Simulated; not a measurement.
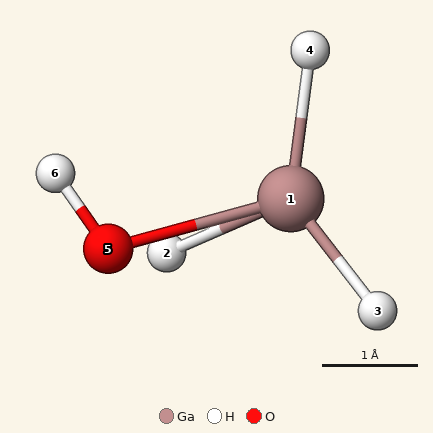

*The structure as given in the input (ball-and-stick view, seen on its broad side; atoms are numbered from 1 in the order of the input). Sticks mark near contacts.*

## Run report: GaH₄O, molecular dynamics (part 1 of 3)

The run: molecular dynamics of GaH₄O, multiplicity 2. Method and program: UKS PBE/def2-SVP.

It belongs to a series of runs on one base structure; here: dynamics from the highest image of the converged band. Figures and captions count atoms from 1; the log counts them from 0 in places.

Input file:
```yaml
crystal:
  periodic: [false, false, false]
  atoms:
    - { symbol: Ga, position_ang: [-0.025929, -0.029494, 0.381799] }
    - { symbol: H, position_ang: [0.271621, -1.233143, 1.653683] }
    - { symbol: H, position_ang: [1.310286, 0.478121, -0.266041] }
    - { symbol: H, position_ang: [-1.525479, 0.136484, -0.075468] }
    - { symbol: O, position_ang: [0.168894, 0.011093, 2.379483] }
    - { symbol: H, position_ang: [-0.713793, -0.164161, 2.773646] }
magnetization:
  spin_polarized: true
  initial_magnetization: 1
basis:
  gaussian: { orbitals: def2-SVP }
hamiltonian:
  xc: pbe
md:
  timestep: 0.5
  n_steps: 200
  ensemble: nve
  temperature: 100.0
  initial_velocities: maxwell_boltzmann
  seed: 5617
```

Run on 2 threads of Intel Xeon @ 2.50GHz (Skylake/Cascade Lake), 32 GiB of memory available, shared host.

Run as:
```bash
dft run input.yaml --threads 2 --pin off --max-ram 3072MiB --backend cpu --events-out ev --progress --plain --runs-dir out
```

What the program printed:
```
Engine: dft, x86_64-unknown-linux-gnu
Functional definition: PBE
  parameter kappa = 0.804
  parameter beta = 0.06672455060314922
  exchange = pbe_x(kappa = kappa, mu = beta*pi^2/3)
  correlation = pbe_c(beta = beta)
730 factors; their error is unknown
mean field evaluation 1: about -54463.7007 eV, gradient 4.1e1 eV
mean field evaluation 2: about -54406.1115 eV, gradient 1.1e2 eV
mean field evaluation 4: about -54469.0433 eV, gradient 9.8e0 eV
mean field evaluation 8: about -54469.3021 eV, gradient 4.7e-2 eV
mean field evaluation 16: about -54469.2729 eV, gradient 1.7e-5 eV
mean field -54469.27285474 eV, -2001.7088568126 hartree, gradient 1.7e-5 eV, S^2 0.751354; 0 other end points of the search recorded, 0 dependent functions left out
the calculation of the forces begins
reference -54469.27289250 eV, -2001.7088582001 hartree; 22, 21 occupied and 44, 45 virtual orbitals, 730 factors
md step     0: t =     0.00 fs  T =   100.0 K  F+E_penalty+E_count = -54469.27285474 eV  E_kin = 0.051704 eV  conserved = -54469.22115074 eV  (28 SCF iters)
these checks for a lower state are left out or cut short: starts, cluster_reference, orbital_swaps, neighbouring_geometries, increment
730 factors; their error is unknown
mean field -54469.27097385 eV, -2001.7087876910 hartree, gradient 9.5e-6 eV, S^2 0.751346; 0 other end points of the search recorded, 0 dependent functions left out
the calculation of the forces begins
reference -54469.27101159 eV, -2001.7087890780 hartree; 22, 21 occupied and 44, 45 virtual orbitals, 730 factors
md step     1: t =     0.50 fs  T =    96.4 K  F+E_penalty+E_count = -54469.27097385 eV  E_kin = 0.049858 eV  conserved = -54469.22111535 eV  (29 SCF iters)
[... from here on the SCF iterations and repeated set-up lines of each step are left out, up to the last step ...]
md step     2: t =     1.00 fs  T =    87.0 K  F+E_penalty+E_count = -54469.26597698 eV  E_kin = 0.044980 eV  conserved = -54469.22099670 eV  (29 SCF iters)
md step     3: t =     1.50 fs  T =    75.2 K  F+E_penalty+E_count = -54469.25973487 eV  E_kin = 0.038888 eV  conserved = -54469.22084650 eV  (29 SCF iters)
md step     4: t =     2.00 fs  T =    65.4 K  F+E_penalty+E_count = -54469.25457349 eV  E_kin = 0.033832 eV  conserved = -54469.22074192 eV  (28 SCF iters)
md step     5: t =     2.50 fs  T =    60.7 K  F+E_penalty+E_count = -54469.25210103 eV  E_kin = 0.031363 eV  conserved = -54469.22073828 eV  (24 SCF iters)
md step     6: t =     3.00 fs  T =    61.0 K  F+E_penalty+E_count = -54469.25238177 eV  E_kin = 0.031552 eV  conserved = -54469.22082957 eV  (25 SCF iters)
md step     7: t =     3.50 fs  T =    64.0 K  F+E_penalty+E_count = -54469.25402046 eV  E_kin = 0.033066 eV  conserved = -54469.22095476 eV  (29 SCF iters)
md step     8: t =     4.00 fs  T =    65.8 K  F+E_penalty+E_count = -54469.25507659 eV  E_kin = 0.034035 eV  conserved = -54469.22104152 eV  (29 SCF iters)
md step     9: t =     4.50 fs  T =    64.1 K  F+E_penalty+E_count = -54469.25416748 eV  E_kin = 0.033118 eV  conserved = -54469.22104970 eV  (29 SCF iters)
md step    10: t =     5.00 fs  T =    58.3 K  F+E_penalty+E_count = -54469.25110704 eV  E_kin = 0.030122 eV  conserved = -54469.22098457 eV  (29 SCF iters)
md step    11: t =     5.50 fs  T =    50.2 K  F+E_penalty+E_count = -54469.24685554 eV  E_kin = 0.025973 eV  conserved = -54469.22088231 eV  (29 SCF iters)
md step    12: t =     6.00 fs  T =    42.9 K  F+E_penalty+E_count = -54469.24297625 eV  E_kin = 0.022189 eV  conserved = -54469.22078749 eV  (29 SCF iters)
md step    13: t =     6.50 fs  T =    39.1 K  F+E_penalty+E_count = -54469.24094209 eV  E_kin = 0.020207 eV  conserved = -54469.22073539 eV  (24 SCF iters)
md step    14: t =     7.00 fs  T =    40.3 K  F+E_penalty+E_count = -54469.24156860 eV  E_kin = 0.020824 eV  conserved = -54469.22074440 eV  (25 SCF iters)
md step    15: t =     7.50 fs  T =    46.2 K  F+E_penalty+E_count = -54469.24471374 eV  E_kin = 0.023900 eV  conserved = -54469.22081374 eV  (25 SCF iters)
md step    16: t =     8.00 fs  T =    54.9 K  F+E_penalty+E_count = -54469.24929177 eV  E_kin = 0.028369 eV  conserved = -54469.22092303 eV  (29 SCF iters)
md step    17: t =     8.50 fs  T =    63.0 K  F+E_penalty+E_count = -54469.25360138 eV  E_kin = 0.032566 eV  conserved = -54469.22103583 eV  (29 SCF iters)
md step    18: t =     9.00 fs  T =    67.3 K  F+E_penalty+E_count = -54469.25591452 eV  E_kin = 0.034808 eV  conserved = -54469.22110624 eV  (29 SCF iters)
md step    19: t =     9.50 fs  T =    65.9 K  F+E_penalty+E_count = -54469.25519272 eV  E_kin = 0.034097 eV  conserved = -54469.22109617 eV  (29 SCF iters)
md step    20: t =    10.00 fs  T =    59.3 K  F+E_penalty+E_count = -54469.25166225 eV  E_kin = 0.030665 eV  conserved = -54469.22099737 eV  (29 SCF iters)
md step    21: t =    10.50 fs  T =    50.4 K  F+E_penalty+E_count = -54469.24690783 eV  E_kin = 0.026060 eV  conserved = -54469.22084788 eV  (29 SCF iters)
md step    22: t =    11.00 fs  T =    43.6 K  F+E_penalty+E_count = -54469.24326714 eV  E_kin = 0.022547 eV  conserved = -54469.22072040 eV  (29 SCF iters)
md step    23: t =    11.50 fs  T =    42.6 K  F+E_penalty+E_count = -54469.24271464 eV  E_kin = 0.022033 eV  conserved = -54469.22068136 eV  (25 SCF iters)
md step    24: t =    12.00 fs  T =    48.6 K  F+E_penalty+E_count = -54469.24585932 eV  E_kin = 0.025114 eV  conserved = -54469.22074565 eV  (26 SCF iters)
md step    25: t =    12.50 fs  T =    59.7 K  F+E_penalty+E_count = -54469.25172096 eV  E_kin = 0.030854 eV  conserved = -54469.22086648 eV  (29 SCF iters)
md step    26: t =    13.00 fs  T =    72.5 K  F+E_penalty+E_count = -54469.25843060 eV  E_kin = 0.037461 eV  conserved = -54469.22097005 eV  (29 SCF iters)
md step    27: t =    13.50 fs  T =    83.8 K  F+E_penalty+E_count = -54469.26435021 eV  E_kin = 0.043347 eV  conserved = -54469.22100289 eV  (29 SCF iters)
md step    28: t =    14.00 fs  T =    92.7 K  F+E_penalty+E_count = -54469.26890941 eV  E_kin = 0.047954 eV  conserved = -54469.22095530 eV  (29 SCF iters)
md step    29: t =    14.50 fs  T =   100.4 K  F+E_penalty+E_count = -54469.27278622 eV  E_kin = 0.051932 eV  conserved = -54469.22085420 eV  (29 SCF iters)
md step    30: t =    15.00 fs  T =   109.8 K  F+E_penalty+E_count = -54469.27751576 eV  E_kin = 0.056775 eV  conserved = -54469.22074110 eV  (29 SCF iters)
md step    31: t =    15.50 fs  T =   124.2 K  F+E_penalty+E_count = -54469.28484854 eV  E_kin = 0.064195 eV  conserved = -54469.22065340 eV  (30 SCF iters)
md step    32: t =    16.00 fs  T =   146.1 K  F+E_penalty+E_count = -54469.29615767 eV  E_kin = 0.075544 eV  conserved = -54469.22061376 eV  (29 SCF iters)
md step    33: t =    16.50 fs  T =   176.9 K  F+E_penalty+E_count = -54469.31207050 eV  E_kin = 0.091443 eV  conserved = -54469.22062773 eV  (28 SCF iters)
md step    34: t =    17.00 fs  T =   216.0 K  F+E_penalty+E_count = -54469.33238261 eV  E_kin = 0.111700 eV  conserved = -54469.22068281 eV  (29 SCF iters)
md step    35: t =    17.50 fs  T =   262.1 K  F+E_penalty+E_count = -54469.35625960 eV  E_kin = 0.135505 eV  conserved = -54469.22075434 eV  (29 SCF iters)
md step    36: t =    18.00 fs  T =   313.0 K  F+E_penalty+E_count = -54469.38266483 eV  E_kin = 0.161855 eV  conserved = -54469.22080947 eV  (29 SCF iters)
md step    37: t =    18.50 fs  T =   367.6 K  F+E_penalty+E_count = -54469.41089341 eV  E_kin = 0.190066 eV  conserved = -54469.22082701 eV  (29 SCF iters)
md step    38: t =    19.00 fs  T =   425.7 K  F+E_penalty+E_count = -54469.44093281 eV  E_kin = 0.220111 eV  conserved = -54469.22082164 eV  (29 SCF iters)
md step    39: t =    19.50 fs  T =   488.2 K  F+E_penalty+E_count = -54469.47326837 eV  E_kin = 0.252400 eV  conserved = -54469.22086875 eV  (29 SCF iters)
md step    40: t =    20.00 fs  T =   554.5 K  F+E_penalty+E_count = -54469.50781122 eV  E_kin = 0.286715 eV  conserved = -54469.22109616 eV  (29 SCF iters)
md step    41: t =    20.50 fs  T =   619.9 K  F+E_penalty+E_count = -54469.54211352 eV  E_kin = 0.320497 eV  conserved = -54469.22161673 eV  (29 SCF iters)
md step    42: t =    21.00 fs  T =   672.2 K  F+E_penalty+E_count = -54469.56993754 eV  E_kin = 0.347551 eV  conserved = -54469.22238679 eV  (28 SCF iters)
md step    43: t =    21.50 fs  T =   694.7 K  F+E_penalty+E_count = -54469.58223131 eV  E_kin = 0.359180 eV  conserved = -54469.22305128 eV  (26 SCF iters)
md step    44: t =    22.00 fs  T =   676.1 K  F+E_penalty+E_count = -54469.57254433 eV  E_kin = 0.349586 eV  conserved = -54469.22295820 eV  (26 SCF iters)
md step    45: t =    22.50 fs  T =   627.5 K  F+E_penalty+E_count = -54469.54608645 eV  E_kin = 0.324439 eV  conserved = -54469.22164771 eV  (26 SCF iters)
md step    46: t =    23.00 fs  T =   590.5 K  F+E_penalty+E_count = -54469.52503273 eV  E_kin = 0.305326 eV  conserved = -54469.21970704 eV  (26 SCF iters)
md step    47: t =    23.50 fs  T =   618.8 K  F+E_penalty+E_count = -54469.53873652 eV  E_kin = 0.319925 eV  conserved = -54469.21881106 eV  (26 SCF iters)
md step    48: t =    24.00 fs  T =   735.0 K  F+E_penalty+E_count = -54469.60001851 eV  E_kin = 0.380014 eV  conserved = -54469.22000422 eV  (26 SCF iters)
md step    49: t =    24.50 fs  T =   906.8 K  F+E_penalty+E_count = -54469.69115351 eV  E_kin = 0.468827 eV  conserved = -54469.22232655 eV  (26 SCF iters)
md step    50: t =    25.00 fs  T =  1070.0 K  F+E_penalty+E_count = -54469.77727239 eV  E_kin = 0.553242 eV  conserved = -54469.22403017 eV  (26 SCF iters)
md step    51: t =    25.50 fs  T =  1173.7 K  F+E_penalty+E_count = -54469.83123165 eV  E_kin = 0.606846 eV  conserved = -54469.22438576 eV  (26 SCF iters)
md step    52: t =    26.00 fs  T =  1202.1 K  F+E_penalty+E_count = -54469.84531353 eV  E_kin = 0.621548 eV  conserved = -54469.22376512 eV  (26 SCF iters)
md step    53: t =    26.50 fs  T =  1168.6 K  F+E_penalty+E_count = -54469.82702831 eV  E_kin = 0.604226 eV  conserved = -54469.22280186 eV  (26 SCF iters)
md step    54: t =    27.00 fs  T =  1099.0 K  F+E_penalty+E_count = -54469.79011326 eV  E_kin = 0.568227 eV  conserved = -54469.22188670 eV  (27 SCF iters)
md step    55: t =    27.50 fs  T =  1019.9 K  F+E_penalty+E_count = -54469.74845011 eV  E_kin = 0.527319 eV  conserved = -54469.22113098 eV  (26 SCF iters)
md step    56: t =    28.00 fs  T =   954.4 K  F+E_penalty+E_count = -54469.71397228 eV  E_kin = 0.493462 eV  conserved = -54469.22051043 eV  (26 SCF iters)
md step    57: t =    28.50 fs  T =   921.9 K  F+E_penalty+E_count = -54469.69666835 eV  E_kin = 0.476662 eV  conserved = -54469.22000606 eV  (26 SCF iters)
md step    58: t =    29.00 fs  T =   937.9 K  F+E_penalty+E_count = -54469.70462184 eV  E_kin = 0.484940 eV  conserved = -54469.21968215 eV  (27 SCF iters)
md step    59: t =    29.50 fs  T =  1011.8 K  F+E_penalty+E_count = -54469.74287258 eV  E_kin = 0.523165 eV  conserved = -54469.21970741 eV  (27 SCF iters)
md step    60: t =    30.00 fs  T =  1142.2 K  F+E_penalty+E_count = -54469.81088370 eV  E_kin = 0.590583 eV  conserved = -54469.22030100 eV  (27 SCF iters)
md step    61: t =    30.50 fs  T =  1310.9 K  F+E_penalty+E_count = -54469.89942378 eV  E_kin = 0.677796 eV  conserved = -54469.22162785 eV  (25 SCF iters)
md step    62: t =    31.00 fs  T =  1479.3 K  F+E_penalty+E_count = -54469.98851253 eV  E_kin = 0.764883 eV  conserved = -54469.22362990 eV  (26 SCF iters)
md step    63: t =    31.50 fs  T =  1592.4 K  F+E_penalty+E_count = -54470.04908924 eV  E_kin = 0.823337 eV  conserved = -54469.22575176 eV  (26 SCF iters)
md step    64: t =    32.00 fs  T =  1597.2 K  F+E_penalty+E_count = -54470.05246405 eV  E_kin = 0.825812 eV  conserved = -54469.22665246 eV  (27 SCF iters)
md step    65: t =    32.50 fs  T =  1481.7 K  F+E_penalty+E_count = -54469.99075319 eV  E_kin = 0.766114 eV  conserved = -54469.22463897 eV  (26 SCF iters)
md step    66: t =    33.00 fs  T =  1314.1 K  F+E_penalty+E_count = -54469.89939470 eV  E_kin = 0.679448 eV  conserved = -54469.21994711 eV  (24 SCF iters)
md step    67: t =    33.50 fs  T =  1223.1 K  F+E_penalty+E_count = -54469.84908556 eV  E_kin = 0.632398 eV  conserved = -54469.21668747 eV  (25 SCF iters)
md step    68: t =    34.00 fs  T =  1291.7 K  F+E_penalty+E_count = -54469.88651699 eV  E_kin = 0.667856 eV  conserved = -54469.21866065 eV  (25 SCF iters)
md step    69: t =    34.50 fs  T =  1469.9 K  F+E_penalty+E_count = -54469.98357574 eV  E_kin = 0.760013 eV  conserved = -54469.22356245 eV  (25 SCF iters)
md step    70: t =    35.00 fs  T =  1627.1 K  F+E_penalty+E_count = -54470.06793365 eV  E_kin = 0.841301 eV  conserved = -54469.22663246 eV  (25 SCF iters)
md step    71: t =    35.50 fs  T =  1669.4 K  F+E_penalty+E_count = -54470.08965779 eV  E_kin = 0.863126 eV  conserved = -54469.22653137 eV  (25 SCF iters)
md step    72: t =    36.00 fs  T =  1586.2 K  F+E_penalty+E_count = -54470.04481451 eV  E_kin = 0.820141 eV  conserved = -54469.22467347 eV  (26 SCF iters)
md step    73: t =    36.50 fs  T =  1422.8 K  F+E_penalty+E_count = -54469.95818398 eV  E_kin = 0.735637 eV  conserved = -54469.22254679 eV  (25 SCF iters)
md step    74: t =    37.00 fs  T =  1238.5 K  F+E_penalty+E_count = -54469.86120938 eV  E_kin = 0.640356 eV  conserved = -54469.22085323 eV  (26 SCF iters)
md step    75: t =    37.50 fs  T =  1083.8 K  F+E_penalty+E_count = -54469.78015231 eV  E_kin = 0.560378 eV  conserved = -54469.21977428 eV  (26 SCF iters)
md step    76: t =    38.00 fs  T =   992.0 K  F+E_penalty+E_count = -54469.73222899 eV  E_kin = 0.512924 eV  conserved = -54469.21930528 eV  (26 SCF iters)
md step    77: t =    38.50 fs  T =   978.0 K  F+E_penalty+E_count = -54469.72506695 eV  E_kin = 0.505660 eV  conserved = -54469.21940718 eV  (26 SCF iters)
md step    78: t =    39.00 fs  T =  1038.6 K  F+E_penalty+E_count = -54469.75706879 eV  E_kin = 0.537014 eV  conserved = -54469.22005463 eV  (26 SCF iters)
md step    79: t =    39.50 fs  T =  1153.8 K  F+E_penalty+E_count = -54469.81782557 eV  E_kin = 0.596570 eV  conserved = -54469.22125530 eV  (26 SCF iters)
md step    80: t =    40.00 fs  T =  1286.8 K  F+E_penalty+E_count = -54469.88832289 eV  E_kin = 0.665314 eV  conserved = -54469.22300840 eV  (25 SCF iters)
md step    81: t =    40.50 fs  T =  1386.0 K  F+E_penalty+E_count = -54469.94172845 eV  E_kin = 0.716630 eV  conserved = -54469.22509836 eV  (25 SCF iters)
md step    82: t =    41.00 fs  T =  1395.0 K  F+E_penalty+E_count = -54469.94795527 eV  E_kin = 0.721264 eV  conserved = -54469.22669176 eV  (25 SCF iters)
md step    83: t =    41.50 fs  T =  1279.0 K  F+E_penalty+E_count = -54469.88745936 eV  E_kin = 0.661302 eV  conserved = -54469.22615774 eV  (25 SCF iters)
md step    84: t =    42.00 fs  T =  1068.5 K  F+E_penalty+E_count = -54469.77480042 eV  E_kin = 0.552446 eV  conserved = -54469.22235424 eV  (25 SCF iters)
md step    85: t =    42.50 fs  T =   877.1 K  F+E_penalty+E_count = -54469.67102887 eV  E_kin = 0.453507 eV  conserved = -54469.21752195 eV  (25 SCF iters)
md step    86: t =    43.00 fs  T =   833.0 K  F+E_penalty+E_count = -54469.64742348 eV  E_kin = 0.430716 eV  conserved = -54469.21670750 eV  (28 SCF iters)
md step    87: t =    43.50 fs  T =   956.8 K  F+E_penalty+E_count = -54469.71560376 eV  E_kin = 0.494680 eV  conserved = -54469.22092395 eV  (26 SCF iters)
md step    88: t =    44.00 fs  T =  1138.3 K  F+E_penalty+E_count = -54469.81404874 eV  E_kin = 0.588551 eV  conserved = -54469.22549751 eV  (26 SCF iters)
md step    89: t =    44.50 fs  T =  1247.1 K  F+E_penalty+E_count = -54469.87170305 eV  E_kin = 0.644786 eV  conserved = -54469.22691720 eV  (26 SCF iters)
md step    90: t =    45.00 fs  T =  1228.6 K  F+E_penalty+E_count = -54469.86083152 eV  E_kin = 0.635219 eV  conserved = -54469.22561206 eV  (26 SCF iters)
md step    91: t =    45.50 fs  T =  1107.1 K  F+E_penalty+E_count = -54469.79576699 eV  E_kin = 0.572416 eV  conserved = -54469.22335097 eV  (26 SCF iters)
md step    92: t =    46.00 fs  T =   942.0 K  F+E_penalty+E_count = -54469.70837353 eV  E_kin = 0.487057 eV  conserved = -54469.22131657 eV  (25 SCF iters)
md step    93: t =    46.50 fs  T =   791.7 K  F+E_penalty+E_count = -54469.62930306 eV  E_kin = 0.409350 eV  conserved = -54469.21995334 eV  (27 SCF iters)
md step    94: t =    47.00 fs  T =   697.4 K  F+E_penalty+E_count = -54469.57989360 eV  E_kin = 0.360583 eV  conserved = -54469.21931038 eV  (26 SCF iters)
md step    95: t =    47.50 fs  T =   679.3 K  F+E_penalty+E_count = -54469.57051307 eV  E_kin = 0.351221 eV  conserved = -54469.21929234 eV  (26 SCF iters)
md step    96: t =    48.00 fs  T =   738.4 K  F+E_penalty+E_count = -54469.60157458 eV  E_kin = 0.381775 eV  conserved = -54469.21979958 eV  (26 SCF iters)
md step    97: t =    48.50 fs  T =   859.0 K  F+E_penalty+E_count = -54469.66494392 eV  E_kin = 0.444129 eV  conserved = -54469.22081483 eV  (25 SCF iters)
md step    98: t =    49.00 fs  T =  1009.7 K  F+E_penalty+E_count = -54469.74444795 eV  E_kin = 0.522056 eV  conserved = -54469.22239150 eV  (25 SCF iters)
md step    99: t =    49.50 fs  T =  1143.7 K  F+E_penalty+E_count = -54469.81577852 eV  E_kin = 0.591322 eV  conserved = -54469.22445602 eV  (25 SCF iters)
md step   100: t =    50.00 fs  T =  1204.0 K  F+E_penalty+E_count = -54469.84890422 eV  E_kin = 0.622528 eV  conserved = -54469.22637650 eV  (25 SCF iters)
md step   101: t =    50.50 fs  T =  1146.1 K  F+E_penalty+E_count = -54469.81915204 eV  E_kin = 0.592572 eV  conserved = -54469.22657991 eV  (25 SCF iters)
md step   102: t =    51.00 fs  T =   981.0 K  F+E_penalty+E_count = -54469.73067474 eV  E_kin = 0.507237 eV  conserved = -54469.22343757 eV  (25 SCF iters)
md step   103: t =    51.50 fs  T =   808.6 K  F+E_penalty+E_count = -54469.63640768 eV  E_kin = 0.418093 eV  conserved = -54469.21831421 eV  (25 SCF iters)
md step   104: t =    52.00 fs  T =   766.9 K  F+E_penalty+E_count = -54469.61298976 eV  E_kin = 0.396518 eV  conserved = -54469.21647197 eV  (26 SCF iters)
md step   105: t =    52.50 fs  T =   901.9 K  F+E_penalty+E_count = -54469.68667136 eV  E_kin = 0.466319 eV  conserved = -54469.22035197 eV  (25 SCF iters)
md step   106: t =    53.00 fs  T =  1113.1 K  F+E_penalty+E_count = -54469.80103240 eV  E_kin = 0.575536 eV  conserved = -54469.22549615 eV  (26 SCF iters)
```

Time and hardware: the PBE/def2-SVP dynamics run behind this (6 atoms in its input) took 4.6 min on 2 threads of Intel Xeon Platinum 8175M (Skylake/Cascade Lake). The machine was shared, and the program was a development build.
